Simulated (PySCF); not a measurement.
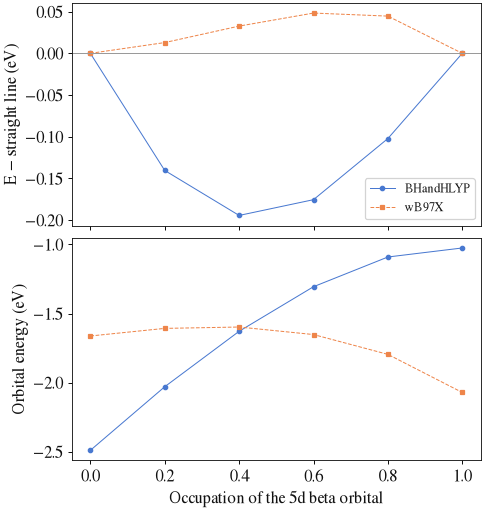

One 5d beta orbital of Ir⁻ ([Xe] 4f¹⁴ 5d⁸ 6s²) is emptied in steps. The plot gives the energy less the straight line between the integer ends; the lower panel gives the orbital energy. PySCF, aug-cc-pVTZ-PP with a 60-electron core potential, unrestricted single determinants, no spin-orbit coupling.

> What do the curves say about each method?

BHandHLYP: convex (delocalisation error), largest departure −0.19 eV, removal energy 1.554 eV, orbital energy from −1.03 eV when full to −2.49 eV when empty; wB97X: concave (localisation error), largest departure 0.048 eV, removal energy 1.697 eV, orbital energy from −2.07 eV when full to −1.66 eV when empty. The measured removal energy is 1.564 eV. The exact energy is a straight line between whole electron numbers.

Of two timed runs behind this, the shorter took 7.6 s of wall time and the longer 12 s, on one thread of AMD EPYC 9R45. The hosts were shared with other jobs, which can slow a run.
